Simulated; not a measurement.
# Br replacing H on Si(111): surface dipole against coverage (PBE, PAW set soft_1)

Each Br that replaces an H shifts the vacuum level above Si(111). What is the shift at the coverage left out?

All values are computed: unnamed code, PBE, plane waves, PAW set soft_1, scalar-relativistic unless marked; slabs or sheets with vacuum, the vacuum level from the planar mean of the electrostatic potential. 2×2 cells, hydrogen on the lower face and on the other top atoms.

| groups in the cell | upper less lower face (eV) | shift a group (eV) |
| --- | --- | --- |
| 1 | +0.48 | +0.48 |
| 2 | ? | ? |
| 3 | +0.77 | +0.26 |
| 4 | +0.81 | +0.20 |

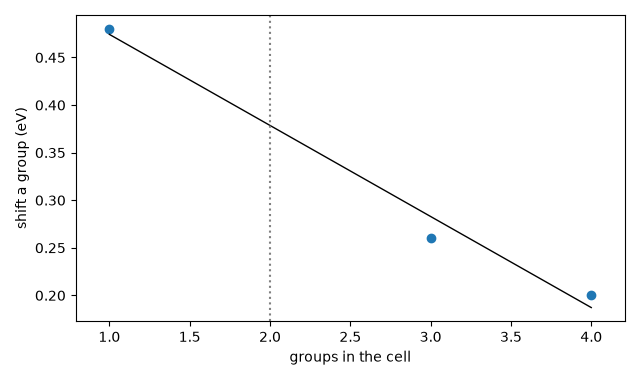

The shown rows (points), the fit (line) and the place of the withheld row (dotted).

**Fit.** A least-squares line through the shown values, as rounded, is shift a group = 0.57 − 0.0957 × groups; it misses them by 0.02 eV at most. The fit misses the rows by 0.01 eV on average, and their plain mean by 0.11 eV, so the fit does better. A shift a group that shrinks with coverage is depolarisation: each dipole feels the opposing field of its neighbours.

**The withheld row.** The prediction is 0.57 − 0.0957 × (2) = 0.38 eV. The run gave upper less lower face +0.67 eV, shift a group +0.34 eV. The miss in shift a group is -0.04 eV, a little over the scatter of the fitted rows. The mean of the shown rows would have missed by +0.03 eV.

One arrangement a coverage.

Wall times in the study that this comes from, which may hold more runs than are used here (PBE, 32 atoms, k-mesh 3×3×1, cutoff 420 eV), on shared hosts:

| run | formula | hardware | wall time |
| --- | --- | --- | --- |
| relaxation of atoms | Si24H7Br | 4 threads of AMD EPYC 9B14 (Zen 4) | 24 s |
| SCF, states at listed k-points and DOS | Si24H7Br | 4 threads of AMD EPYC 9B14 (Zen 4) | 2.3 min |
| relaxation of atoms | Si12H3Br | 4 threads of AMD EPYC 9B45 (Zen 5) | 16 s |
| SCF, states at listed k-points and DOS | Si12H3Br | 4 threads of AMD EPYC 9B45 (Zen 5) | 78 s |
| relaxation of atoms | Si24H5Br3 | 4 threads of Intel Xeon at 2.50GHz (Skylake/Cascade Lake) | 97 s |
| SCF, states at listed k-points and DOS | Si24H5Br3 | 4 threads of Intel Xeon at 2.50GHz (Skylake/Cascade Lake) | 6.1 min |
| relaxation of atoms | Si6HBr | 4 threads of Arm Neoverse V2 | 24 s |
| SCF, states at listed k-points and DOS | Si6HBr | 4 threads of Arm Neoverse V2 | 3.8 min |
